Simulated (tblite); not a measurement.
## Geometry relaxation of Si₄H₉

Si₄H₉, multiplicity 2, SMILES [SiH3][SiH][SiH2][SiH3], computed with GFN2-xTB geometry optimisation, gas phase (tblite 0.8.0).

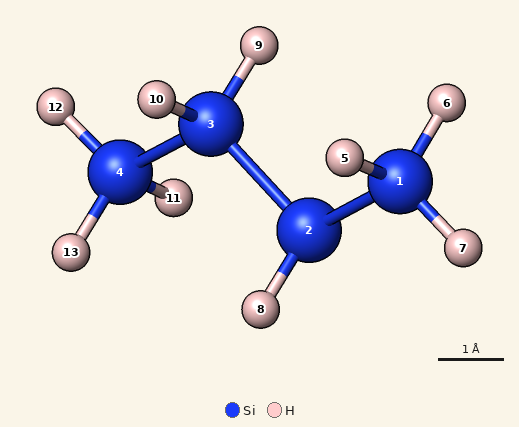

Fig. 1: The structure as given in the input (ball-and-stick view, seen at a tilt; atoms are numbered from 1 in the order of the input). Bond lengths as drawn: H–Si 1.48 to 1.54 Å and Si–Si 2.31 to 2.37 Å.

Summary

| quantity | value |
| --- | --- |
| outcome | converged |
| total energy | −310.7605 eV |
| hardware | 1 CPU thread, shared host |
| wall time | 0.84 s |
| peak memory | 0.51 GiB |

The input
```
{"job": {"kind": "relax", "xc": "GFN2-xTB", "basis": "xTB"}, "charge": 0, "multiplicity": 2}
Si     2.964000    -0.247100     0.110300
Si     0.693400    -0.904700     0.188800
Si    -0.686900     0.905000    -0.216000
Si    -2.950600     0.255700    -0.141700
H      3.187400     0.826400     1.141800
H      3.232000     0.309000    -1.251600
H      3.874300    -1.377700     0.374900
H      0.403900    -1.457100     1.573500
H     -0.384300     1.457900    -1.577600
H     -0.453300     1.983000     0.798100
H     -3.199500    -0.833500    -1.143100
H     -3.882300     1.377600    -0.390200
H     -3.253400    -0.308600     1.253900
```

The first line tells a small driver script what to run in tblite; the rest is the geometry in Å.

Launch command:
```bash
OMP_NUM_THREADS=1 python <driver script> task.json out
```

The program's output
```
step      E/eV     max force
  0    -310.49657    1.009
  1    -310.55588    0.775
  2    -310.65646    0.810
  3    -310.67128    0.291
  4    -310.68014    0.169
  5    -310.68499    0.166
  6    -310.68754    0.159
  7    -310.69152    0.166
  8    -310.69558    0.205
  9    -310.70224    0.268
 10    -310.70941    0.254
 11    -310.71513    0.162
 12    -310.71857    0.155
 13    -310.72106    0.166
 14    -310.72434    0.196
 15    -310.72941    0.194
 16    -310.73481    0.188
 17    -310.73831    0.121
 18    -310.73981    0.090
 19    -310.74063    0.083
 20    -310.74162    0.094
 21    -310.74293    0.126
 22    -310.74449    0.112
 23    -310.74601    0.109
 24    -310.74727    0.100
 25    -310.74817    0.084
 26    -310.74885    0.072
 27    -310.74937    0.066
 28    -310.74980    0.063
 29    -310.75027    0.081
 30    -310.75090    0.103
 31    -310.75161    0.098
 32    -310.75216    0.064
 33    -310.75243    0.033
 34    -310.75257    0.048
 35    -310.75276    0.059
 36    -310.75310    0.064
 37    -310.75366    0.062
 38    -310.75428    0.066
 39    -310.75468    0.039
 40    -310.75484    0.030
 41    -310.75494    0.026
 42    -310.75509    0.036
 43    -310.75540    0.061
 44    -310.75587    0.077
 45    -310.75632    0.059
 46    -310.75653    0.028
 47    -310.75661    0.020
 48    -310.75668    0.025
 49    -310.75682    0.037
 50    -310.75702    0.045
 51    -310.75722    0.033
 52    -310.75732    0.017
 53    -310.75736    0.016
 54    -310.75741    0.021
 55    -310.75753    0.038
 56    -310.75779    0.060
 57    -310.75826    0.078
 58    -310.75882    0.070
 59    -310.75919    0.038
 60    -310.75934    0.025
 61    -310.75942    0.023
 62    -310.75954    0.028
 63    -310.75974    0.035
 64    -310.75996    0.037
 65    -310.76011    0.023
 66    -310.76016    0.014
 67    -310.76019    0.013
 68    -310.76023    0.021
 69    -310.76029    0.029
 70    -310.76038    0.029
 71    -310.76045    0.017
 72    -310.76048    0.010
```

Trajectory as extended XYZ (Å, eV, eV/Å), 17 of the 73 frames kept, from step=0 to step=72
```
13
Properties=species:S:1:pos:R:3:forces:R:3 step=0 energy=-310.49657
Si    2.9640   -0.2471    0.1103   -0.4820   0.0030   0.0640
Si    0.6934   -0.9047    0.1888    0.6420   0.3150   0.3900
Si   -0.6869    0.9050   -0.2160   -0.6030  -0.1840  -0.0260
Si   -2.9506    0.2557   -0.1417    0.1770  -0.2500   0.4670
H     3.1874    0.8264    1.1418    0.0910  -0.4240  -0.4900
H     3.2320    0.3090   -1.2516    0.0110  -0.1570   0.5250
H     3.8743   -1.3777    0.3749   -0.0210   0.2800  -0.0490
H     0.4039   -1.4571    1.5735    0.0430   0.1130  -0.4790
H    -0.3843    1.4579   -1.5776    0.0050  -0.0460   0.4870
H    -0.4533    1.9830    0.7981   -0.0250  -0.1280  -0.4100
H    -3.1995   -0.8335   -1.1431   -0.0050   0.4520   0.4240
H    -3.8823    1.3776   -0.3902    0.0710  -0.3210   0.0420
H    -3.2534   -0.3086    1.2539    0.0960   0.3460  -0.9430
13
Properties=species:S:1:pos:R:3:forces:R:3 step=4 energy=-310.68014
Si    2.9358   -0.2569    0.1166    0.0260  -0.0340   0.0350
Si    0.7314   -0.8652    0.2131   -0.0670   0.1350  -0.0130
Si   -0.7259    0.8798   -0.2120    0.0400  -0.0880   0.0510
Si   -2.9374    0.2549   -0.1269    0.0060   0.0310   0.0430
H     3.2019    0.7965    1.1038    0.1470   0.0120  -0.0350
H     3.2335    0.2968   -1.2084    0.0250  -0.0070   0.0430
H     3.8717   -1.3502    0.3702    0.0820  -0.0060   0.0100
H     0.4070   -1.4519    1.5364   -0.0030  -0.0460  -0.0670
H    -0.3850    1.4539   -1.5319   -0.0050  -0.0100   0.1390
H    -0.4583    1.9712    0.7560   -0.0540   0.0040  -0.1600
H    -3.2022   -0.7981   -1.1080   -0.0530  -0.0020   0.0040
H    -3.8750    1.3446   -0.3847   -0.0960   0.0060  -0.0090
H    -3.2527   -0.2894    1.1968   -0.0500   0.0040  -0.0400
13
Properties=species:S:1:pos:R:3:forces:R:3 step=9 energy=-310.70224
Si    2.9515   -0.2668    0.1322    0.1500  -0.0060   0.0080
Si    0.7342   -0.8394    0.2155    0.1860  -0.0850  -0.0050
Si   -0.7364    0.8611   -0.1975   -0.1590   0.0600  -0.0010
Si   -2.9536    0.2631   -0.1201   -0.1520   0.0730  -0.2080
H     3.2697    0.8012    1.0909    0.0870  -0.0270   0.0000
H     3.2457    0.2928   -1.1932    0.0090  -0.0430   0.0250
H     3.9072   -1.3555    0.3751   -0.0520   0.0570  -0.0080
H     0.4036   -1.4750    1.5071   -0.0230  -0.0810   0.0250
H    -0.3832    1.4517   -1.4915    0.0170   0.0000  -0.1640
H    -0.4802    1.9912    0.7055   -0.0290   0.1340   0.1190
H    -3.2242   -0.7936   -1.1034   -0.0160   0.0550   0.0410
H    -3.9126    1.3448   -0.3875    0.0590  -0.0920   0.0310
H    -3.2770   -0.2895    1.1877   -0.0770  -0.0440   0.1370
13
Properties=species:S:1:pos:R:3:forces:R:3 step=14 energy=-310.72434
Si    2.9999   -0.2678    0.1522   -0.0950   0.0400   0.0060
Si    0.7708   -0.8218    0.2204   -0.0820   0.1280   0.0750
Si   -0.7655    0.8649   -0.1849    0.1090   0.0320  -0.0240
Si   -2.9978    0.2710   -0.1261    0.1230  -0.0660   0.1370
H     3.3727    0.8014    1.0838    0.0640   0.0190   0.0670
H     3.2656    0.2772   -1.1799    0.0450  -0.0070  -0.0770
H     3.9418   -1.3601    0.3818    0.0360  -0.0800   0.0160
H     0.3973   -1.5235    1.4766    0.0470  -0.0010  -0.0820
H    -0.3830    1.4404   -1.4917   -0.0680  -0.0800  -0.0230
H    -0.5197    2.0404    0.6844   -0.0720  -0.0650   0.0370
H    -3.2587   -0.7859   -1.1017   -0.0350  -0.0260  -0.0470
H    -3.9563    1.3403   -0.3873   -0.0520   0.0550  -0.0090
H    -3.3225   -0.2906    1.1933   -0.0200   0.0510  -0.0760
13
Properties=species:S:1:pos:R:3:forces:R:3 step=18 energy=-310.73981
Si    3.0299   -0.2584    0.1688    0.0300   0.0080   0.0000
Si    0.7918   -0.7606    0.2478   -0.0070  -0.0090   0.0230
Si   -0.7700    0.8791   -0.1806   -0.0880  -0.0170   0.0060
Si   -3.0059    0.2725   -0.1198   -0.0440   0.0010  -0.0440
H     3.4757    0.7941    1.0917    0.0150   0.0280   0.0250
H     3.2946    0.2537   -1.1800    0.0310   0.0190  -0.0260
H     3.9603   -1.3690    0.3883   -0.0430  -0.0620   0.0090
H     0.4066   -1.5682    1.4288    0.0310   0.0200  -0.0230
H    -0.4057    1.4034   -1.5136   -0.0500   0.0040   0.0190
H    -0.5771    2.0624    0.6894   -0.0220  -0.0080  -0.0230
H    -3.2961   -0.7752   -1.1040    0.0380   0.0080   0.0100
H    -3.9879    1.3316   -0.3828    0.0790   0.0120   0.0030
H    -3.3714   -0.2794    1.1870    0.0300  -0.0050   0.0220
13
Properties=species:S:1:pos:R:3:forces:R:3 step=22 energy=-310.74449
Si    3.0458   -0.2515    0.1730    0.0050   0.0120  -0.0090
Si    0.7975   -0.7382    0.2580    0.0670   0.0580  -0.0690
Si   -0.7914    0.8767   -0.1775    0.0720  -0.0270   0.0110
Si   -3.0173    0.2697   -0.1224    0.0090  -0.0340   0.0660
H     3.5106    0.7981    1.0998   -0.0060  -0.0530  -0.0530
H     3.3134    0.2516   -1.1849    0.0220  -0.0100   0.0790
H     3.9506   -1.3900    0.3929   -0.0860   0.0300  -0.0030
H     0.4184   -1.5779    1.4112    0.0060  -0.0150   0.0480
H    -0.4296    1.3932   -1.5135   -0.0410   0.0140   0.0050
H    -0.6021    2.0657    0.6834   -0.0200   0.0110  -0.0110
H    -3.2971   -0.7737   -1.1057   -0.0070  -0.0580  -0.0470
H    -3.9779    1.3389   -0.3823   -0.0310   0.0840  -0.0250
H    -3.3761   -0.2766    1.1889    0.0100  -0.0130   0.0080
13
Properties=species:S:1:pos:R:3:forces:R:3 step=27 energy=-310.74937
Si    3.0578   -0.2432    0.1761    0.0040  -0.0070   0.0000
Si    0.8146   -0.7115    0.2604   -0.0310  -0.0420  -0.0120
Si   -0.7992    0.8701   -0.1723   -0.0230   0.0150   0.0000
Si   -3.0280    0.2618   -0.1189    0.0130   0.0160  -0.0250
H     3.5458    0.7927    1.0991    0.0210   0.0000   0.0020
H     3.3420    0.2506   -1.1766    0.0330   0.0200  -0.0010
H     3.9188   -1.4093    0.3979   -0.0130  -0.0180   0.0120
H     0.4371   -1.5819    1.3967    0.0200   0.0310  -0.0020
H    -0.4663    1.3871   -1.5144   -0.0060   0.0200  -0.0150
H    -0.6326    2.0711    0.6762    0.0020   0.0160   0.0010
H    -3.2989   -0.7814   -1.1131   -0.0220   0.0240   0.0400
H    -3.9665    1.3590   -0.3860    0.0290  -0.0590   0.0070
H    -3.3799   -0.2792    1.1958   -0.0270  -0.0160  -0.0090
13
Properties=species:S:1:pos:R:3:forces:R:3 step=32 energy=-310.75216
Si    3.0650   -0.2405    0.1781   -0.0050  -0.0040  -0.0140
Si    0.8172   -0.7059    0.2485    0.0170   0.0490  -0.0380
Si   -0.8047    0.8744   -0.1705    0.0070   0.0170  -0.0230
Si   -3.0277    0.2571   -0.1154    0.0000  -0.0310   0.0380
H     3.5821    0.7850    1.0973   -0.0080  -0.0110   0.0240
H     3.3787    0.2579   -1.1668    0.0090  -0.0050  -0.0070
H     3.8914   -1.4298    0.4073    0.0080  -0.0160   0.0050
H     0.4577   -1.5731    1.3905   -0.0080   0.0090   0.0240
H    -0.4941    1.3924   -1.5196    0.0090   0.0060   0.0150
H    -0.6530    2.0840    0.6706    0.0170  -0.0090  -0.0030
H    -3.3144   -0.7815   -1.1045   -0.0060  -0.0270  -0.0160
H    -3.9563    1.3541   -0.3877   -0.0370   0.0230  -0.0010
H    -3.3973   -0.2883    1.1932   -0.0050  -0.0010  -0.0030
13
Properties=species:S:1:pos:R:3:forces:R:3 step=36 energy=-310.75310
Si    3.0625   -0.2424    0.1737    0.0360  -0.0030   0.0100
Si    0.8157   -0.7060    0.2372   -0.0110  -0.0060   0.0330
Si   -0.8034    0.8781   -0.1752   -0.0300  -0.0180   0.0130
Si   -3.0267    0.2522   -0.1121   -0.0250   0.0230  -0.0370
H     3.5724    0.7807    1.1022   -0.0110  -0.0280   0.0010
H     3.3848    0.2611   -1.1677    0.0100  -0.0130   0.0040
H     3.8855   -1.4349    0.4091   -0.0040   0.0130  -0.0080
H     0.4597   -1.5589    1.3981    0.0070   0.0490  -0.0410
H    -0.4928    1.4008   -1.5196    0.0080   0.0180  -0.0230
H    -0.6442    2.0819    0.6714    0.0080   0.0000   0.0020
H    -3.3146   -0.7874   -1.1039    0.0060   0.0080   0.0170
H    -3.9566    1.3535   -0.3871    0.0090  -0.0390   0.0160
H    -3.3974   -0.2929    1.1949   -0.0040  -0.0050   0.0120
13
Properties=species:S:1:pos:R:3:forces:R:3 step=40 energy=-310.75484
Si    3.0783   -0.2446    0.1729    0.0070  -0.0020   0.0080
Si    0.8249   -0.6762    0.2255   -0.0050  -0.0030  -0.0130
Si   -0.8173    0.8846   -0.1811    0.0040   0.0000  -0.0030
Si   -3.0388    0.2432   -0.1083    0.0070   0.0070   0.0050
H     3.5975    0.7587    1.1159    0.0010  -0.0010   0.0020
H     3.4235    0.2573   -1.1635    0.0110  -0.0130   0.0140
H     3.8713   -1.4552    0.4159    0.0080   0.0000  -0.0170
H     0.4741   -1.5274    1.3840   -0.0150   0.0040   0.0110
H    -0.5057    1.4135   -1.5250   -0.0210   0.0030  -0.0050
H    -0.6495    2.0879    0.6654   -0.0180  -0.0020   0.0040
H    -3.3287   -0.7969   -1.0979    0.0130   0.0000   0.0030
H    -3.9667    1.3435   -0.3812   -0.0210  -0.0020   0.0010
H    -3.4180   -0.3023    1.1983    0.0270   0.0080  -0.0100
13
Properties=species:S:1:pos:R:3:forces:R:3 step=45 energy=-310.75632
Si    3.0908   -0.2495    0.1781   -0.0540  -0.0190  -0.0150
Si    0.8289   -0.6604    0.2088    0.0260  -0.0060   0.0130
Si   -0.8249    0.8906   -0.1891    0.0040   0.0250  -0.0170
Si   -3.0430    0.2439   -0.1079   -0.0030   0.0010  -0.0220
H     3.6130    0.7411    1.1305    0.0120   0.0060   0.0160
H     3.4626    0.2457   -1.1515    0.0000   0.0230  -0.0200
H     3.8657   -1.4725    0.4071    0.0190  -0.0270   0.0200
H     0.4733   -1.4938    1.3813   -0.0090   0.0040  -0.0070
H    -0.5338    1.4281   -1.5348   -0.0040   0.0050   0.0080
H    -0.6672    2.0893    0.6656   -0.0040   0.0070  -0.0050
H    -3.3248   -0.8045   -1.0908    0.0040   0.0040  -0.0090
H    -3.9879    1.3325   -0.3747    0.0000  -0.0140  -0.0030
H    -3.4078   -0.3046    1.1984    0.0090  -0.0070   0.0400
13
Properties=species:S:1:pos:R:3:forces:R:3 step=50 energy=-310.75702
Si    3.0875   -0.2572    0.1746    0.0430   0.0080   0.0110
Si    0.8273   -0.6606    0.2038   -0.0240   0.0170  -0.0090
Si   -0.8246    0.8966   -0.1956    0.0040  -0.0020   0.0080
Si   -3.0418    0.2419   -0.1081    0.0140  -0.0160   0.0300
H     3.6064    0.7317    1.1356   -0.0060  -0.0220  -0.0160
H     3.4672    0.2498   -1.1510   -0.0140  -0.0050   0.0160
H     3.8692   -1.4785    0.4092   -0.0180   0.0140  -0.0040
H     0.4661   -1.4782    1.3845   -0.0080  -0.0100   0.0040
H    -0.5362    1.4399   -1.5380    0.0010   0.0060  -0.0060
H    -0.6654    2.0906    0.6654   -0.0050   0.0070  -0.0080
H    -3.3200   -0.8064   -1.0916    0.0010  -0.0070  -0.0030
H    -3.9957    1.3217   -0.3734   -0.0070   0.0020  -0.0010
H    -3.3953   -0.3054    1.2056    0.0180   0.0090  -0.0220
13
Properties=species:S:1:pos:R:3:forces:R:3 step=54 energy=-310.75741
Si    3.0944   -0.2615    0.1760   -0.0210   0.0010   0.0040
Si    0.8285   -0.6486    0.2001    0.0060  -0.0020   0.0030
Si   -0.8280    0.9021   -0.1993    0.0010   0.0110  -0.0020
Si   -3.0416    0.2390   -0.1060    0.0010   0.0040  -0.0160
H     3.6177    0.7186    1.1397    0.0070   0.0090   0.0150
H     3.4803    0.2492   -1.1451   -0.0100  -0.0040  -0.0060
H     3.8655   -1.4879    0.4104   -0.0070  -0.0100  -0.0050
H     0.4625   -1.4679    1.3799   -0.0020   0.0000  -0.0110
H    -0.5495    1.4482   -1.5431    0.0080   0.0030   0.0010
H    -0.6772    2.0966    0.6618    0.0030   0.0160  -0.0050
H    -3.3183   -0.8089   -1.0912    0.0030  -0.0100   0.0100
H    -4.0044    1.3122   -0.3715    0.0080  -0.0060   0.0060
H    -3.3852   -0.3052    1.2093    0.0030  -0.0110   0.0060
13
Properties=species:S:1:pos:R:3:forces:R:3 step=58 energy=-310.75882
Si    3.0992   -0.2692    0.1878   -0.0660  -0.0200  -0.0140
Si    0.8264   -0.6130    0.1876    0.0120  -0.0080   0.0280
Si   -0.8304    0.9362   -0.2116   -0.0240  -0.0250  -0.0100
Si   -3.0292    0.2245   -0.1052   -0.0200   0.0280  -0.0330
H     3.6445    0.6826    1.1660    0.0150   0.0200   0.0150
H     3.4888    0.2421   -1.1307    0.0190   0.0190  -0.0140
H     3.8337   -1.5200    0.4047    0.0090  -0.0180   0.0020
H     0.4437   -1.4406    1.3571   -0.0070   0.0020  -0.0140
H    -0.5672    1.4814   -1.5567    0.0190   0.0100  -0.0300
H    -0.7001    2.1383    0.6397    0.0070   0.0260   0.0150
H    -3.3064   -0.8368   -1.0774    0.0200   0.0150   0.0170
H    -4.0187    1.2784   -0.3577    0.0260  -0.0260   0.0040
H    -3.3395   -0.3180    1.2173   -0.0100  -0.0240   0.0330
13
Properties=species:S:1:pos:R:3:forces:R:3 step=63 energy=-310.75974
Si    3.0878   -0.2757    0.1887    0.0300   0.0070   0.0060
Si    0.8168   -0.6079    0.1899   -0.0070   0.0020   0.0000
Si   -0.8291    0.9500   -0.2202    0.0080   0.0340  -0.0060
Si   -3.0206    0.2215   -0.1036    0.0090  -0.0120   0.0230
H     3.6398    0.6720    1.1722   -0.0080  -0.0110  -0.0160
H     3.4793    0.2466   -1.1271    0.0060  -0.0010   0.0140
H     3.8279   -1.5270    0.4009   -0.0190   0.0130  -0.0110
H     0.4242   -1.4363    1.3534   -0.0100  -0.0080   0.0040
H    -0.5576    1.4966   -1.5661    0.0010  -0.0140   0.0140
H    -0.6988    2.1556    0.6327   -0.0020  -0.0200  -0.0190
H    -3.2902   -0.8442   -1.0707    0.0140  -0.0070  -0.0020
H    -4.0212    1.2605   -0.3531   -0.0160   0.0190   0.0000
H    -3.3136   -0.3256    1.2239   -0.0070  -0.0020  -0.0070
13
Properties=species:S:1:pos:R:3:forces:R:3 step=68 energy=-310.76023
Si    3.0891   -0.2786    0.1938   -0.0060   0.0060  -0.0060
Si    0.8141   -0.5864    0.1883    0.0000  -0.0020  -0.0020
Si   -0.8330    0.9685   -0.2289    0.0040  -0.0180   0.0090
Si   -3.0160    0.2154   -0.0982   -0.0010   0.0020   0.0000
H     3.6560    0.6535    1.1815   -0.0010   0.0020   0.0080
H     3.4936    0.2464   -1.1161    0.0040   0.0070  -0.0050
H     3.8055   -1.5435    0.3948    0.0010  -0.0090   0.0000
H     0.4116   -1.4262    1.3408   -0.0060   0.0020  -0.0020
H    -0.5645    1.5093   -1.5760    0.0000  -0.0060  -0.0060
H    -0.7113    2.1754    0.6187    0.0040   0.0140   0.0010
H    -3.2754   -0.8570   -1.0613    0.0100   0.0050  -0.0030
H    -4.0278    1.2461   -0.3457   -0.0010  -0.0090   0.0070
H    -3.2972   -0.3370    1.2293   -0.0070   0.0060  -0.0010
13
Properties=species:S:1:pos:R:3:forces:R:3 step=72 energy=-310.76048
Si    3.0883   -0.2786    0.1925   -0.0010   0.0030   0.0030
Si    0.8131   -0.5838    0.1884   -0.0060   0.0030  -0.0050
Si   -0.8313    0.9727   -0.2291    0.0010   0.0000   0.0050
Si   -3.0121    0.2148   -0.0955   -0.0040  -0.0040   0.0080
H     3.6556    0.6474    1.1862   -0.0020  -0.0020   0.0010
H     3.4976    0.2513   -1.1146   -0.0040   0.0000   0.0050
H     3.7973   -1.5484    0.3909    0.0050  -0.0030  -0.0030
H     0.3999   -1.4233    1.3374    0.0070   0.0000  -0.0010
H    -0.5639    1.5077   -1.5790   -0.0030  -0.0050  -0.0040
H    -0.7110    2.1852    0.6117    0.0050   0.0030  -0.0020
H    -3.2613   -0.8584   -1.0603    0.0020   0.0030  -0.0010
H    -4.0327    1.2369   -0.3393   -0.0020   0.0020  -0.0050
H    -3.2948   -0.3377    1.2317    0.0020  -0.0010  -0.0020
```

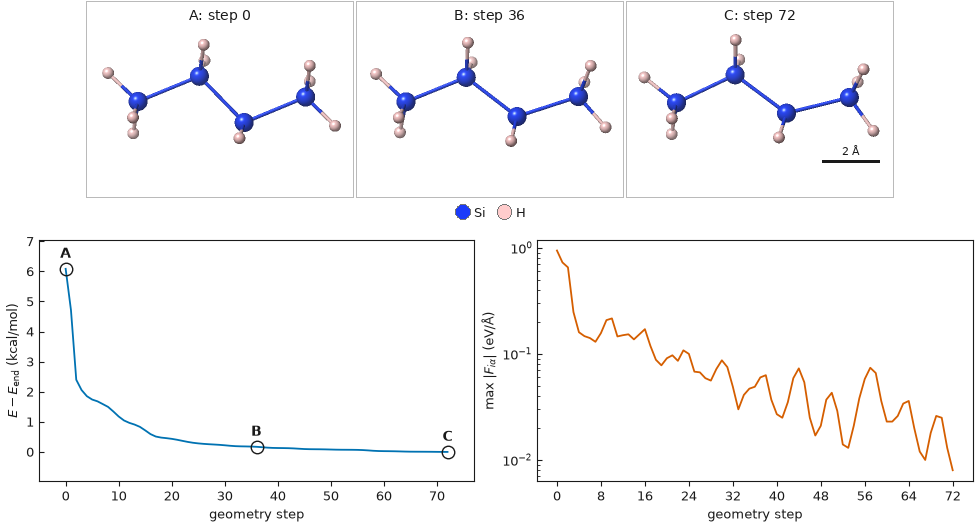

Fig. 2: Frames of the relaxation (ball-and-stick view, seen at a tilt) above the curves, on which the letters mark them (steps are counted from 0).

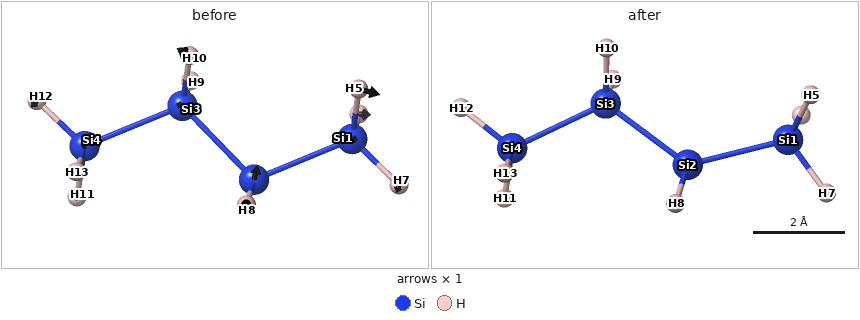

Fig. 3: Before (left) and after (right) the relaxation, at one scale (ball-and-stick view, seen at a tilt). The black arrows give the displacements, at true length. H5 moves most after the best rigid fit: 0.50 Å. By element the largest moves are H 0.50 Å, Si 0.34 Å. Among the contacts that change: Si4–H13 1.536 → 1.465 Å, Si1–Si2 2.365 → 2.296 Å, Si3–Si4 2.356 → 2.313 Å, Si2–H8 1.519 → 1.482 Å. Among the angles that change: Si1–Si2–Si3 110.5° → 128.2°, Si2–Si1–H5 108.5° → 117.8°, H9–Si3–H10 108.5° → 102.0°. After 72 geometry steps the energy has fallen by 6.09 kcal/mol. The largest force component goes from 0.94 to 0.008 eV/Å. (Atoms are counted from 1 in the order of the input.)

Hardware used: one thread of Arm Neoverse N1. The machine was shared with other jobs.
